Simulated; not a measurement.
Frequency calculation of C2H5Al

- system: C2H5Al, SMILES C=[CH][AlH2]
- method: HF/STO-3G, RHF

The geometry was optimised with HF/STO-3G. Figures and captions count atoms from 1; the log counts them from 0 in places.

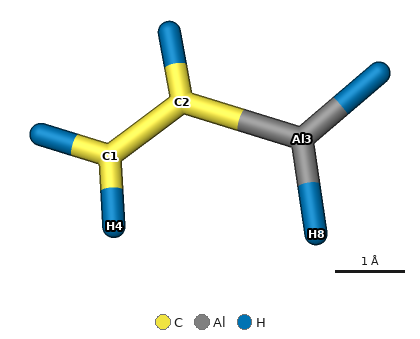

Figure 1. The structure as given in the input (stick view, seen at a tilt; atoms are numbered from 1 in the order of the input). Sticks mark near contacts.

**The input**
```yaml
crystal:
  periodic: [false, false, false]
  atoms:
    - {symbol: C, position_ang: [-1.020118, 0.827991, -0.352871]}
    - {symbol: C, position_ang: [0.178569, 0.581645, 0.122116]}
    - {symbol: Al, position_ang: [0.920935, -1.152229, 0.256628]}
    - {symbol: H, position_ang: [-1.680186, 0.043977, -0.707248]}
    - {symbol: H, position_ang: [-1.445918, 1.822451, -0.430071]}
    - {symbol: H, position_ang: [0.744891, 1.449619, 0.445863]}
    - {symbol: H, position_ang: [2.279381, -1.328696, 0.804538]}
    - {symbol: H, position_ang: [0.114447, -2.301958, -0.194755]}
basis:
  gaussian: {orbitals: STO-3G}
hamiltonian: {xc: hf}
phonons: {temperatures: {t_min: 298.15, t_max: 298.15, t_step: 1}}
```

Launch command:
```bash
dft run input.yaml --threads 1 --pin off --max-ram 3480MiB --events-out events.jsonl --progress --plain --runs-dir runs
```

**What the program printed**
```
Functional definition: HF
  name "HF"
  exchange = exact_x
  correlation = 0
327 factors; integrals over basis functions are off by at most 2.1e-5 eV
mean field evaluation 1: about -8616.6453 eV, gradient 1.4e1 eV
mean field evaluation 2: about -8616.6792 eV, gradient 1.4e1 eV
mean field evaluation 4: about -8617.4616 eV, gradient 9.5e-1 eV
mean field evaluation 8: about -8617.4644 eV, gradient 9.4e-3 eV
mean field -8617.46437392 eV, -316.6859746143 hartree, gradient 2.7e-5 eV, S^2 0.000000; 0 other end points of the search recorded, 0 dependent functions left out
the calculation of the forces begins
reference -8617.46437392 eV, -316.6859746143 hartree; 15, 15 occupied and 9, 9 virtual orbitals, 327 factors
these checks for a lower state are left out or cut short: stability, starts, cluster_reference, orbital_swaps, neighbouring_geometries, increment
327 factors; integrals over basis functions are off by at most 2.1e-5 eV
mean field evaluation 16: about -8617.4641 eV, gradient 2.7e-6 eV
mean field -8617.46405138 eV, -316.6859627613 hartree, gradient 2.7e-6 eV, S^2 0.000000; 0 other end points of the search recorded, 0 dependent functions left out
[... from here on the field's lines of each further geometry are left out, up to the last ...]
the calculation of the forces begins
reference -8617.46436262 eV, -316.6859741993 hartree; 15, 15 occupied and 9, 9 virtual orbitals, 327 factors
these checks for a lower state are left out or cut short: stability, starts, cluster_reference, orbital_swaps, neighbouring_geometries, increment
327 factors; integrals over basis functions are off by at most 2.1e-5 eV
mean field -8617.46436359 eV, -316.6859742346 hartree, gradient 2.7e-6 eV, S^2 0.000000; 0 other end points of the search recorded, 0 dependent functions left out
the calculation of the forces begins
reference -8617.46436359 eV, -316.6859742346 hartree; 15, 15 occupied and 9, 9 virtual orbitals, 327 factors
Total energy: -8617.46437392 eV, -316.6859746143 hartree
Atom 0 at    -1.020118     0.827991    -0.352871 Å, force     0.000755    -0.000271     0.000288 eV/Å
Atom 1 at     0.178569     0.581645     0.122116 Å, force    -0.000963    -0.000230    -0.000661 eV/Å
Atom 2 at     0.920935    -1.152229     0.256628 Å, force    -0.000341    -0.000042     0.000584 eV/Å
Atom 3 at    -1.680186     0.043977    -0.707248 Å, force     0.000098     0.000168     0.000082 eV/Å
Atom 4 at    -1.445918     1.822451    -0.430071 Å, force     0.000041    -0.000063     0.000038 eV/Å
Atom 5 at     0.744891     1.449619     0.445863 Å, force     0.000197     0.000264     0.000076 eV/Å
Atom 6 at     2.279381    -1.328696     0.804538 Å, force     0.000014     0.000056    -0.000204 eV/Å
Atom 7 at     0.114447    -2.301958    -0.194755 Å, force     0.000199     0.000120    -0.000204 eV/Å
Dipole moment:     0.073442    -0.069703     0.023473 e Å
Vibrations: 125.83 291.31 522.44 675.16 801.20 810.35 1046.12 1189.74 1203.14 1303.23 1557.62 1736.73 2005.45 2696.52 2738.41 3612.80 3647.85 3761.26 cm⁻¹, zero-point energy 1.842726 eV
```

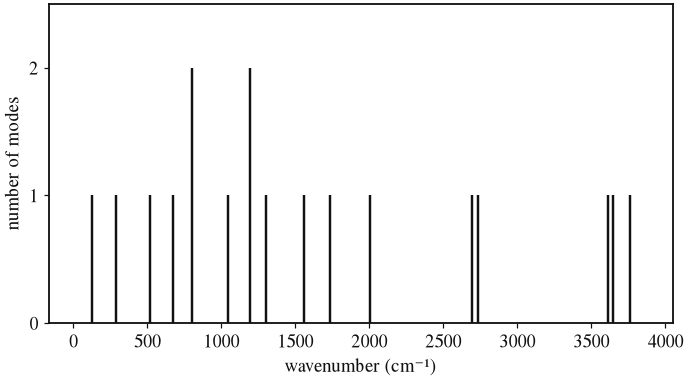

Figure 2. Harmonic vibrational wavenumbers from the force constants; neighbouring modes closer than 17 cm⁻¹ are counted in one stick. 18 modes from 126 to 3761 cm⁻¹, none imaginary.

**Results in brief**

```csv
quantity,value
outcome,converged
total energy,−316.685975 hartree
basis functions,24
largest force,0.001 eV/Å
zero-point energy,0.067719 hartree
dipole moment,0.50 D
"wavenumbers, lowest and highest",126 and 3761 cm⁻¹
hardware,"1 thread of Arm Neoverse V2, 24 GiB of memory available, shared host"
wall time,9.3 s
peak memory,0.083 GiB
```
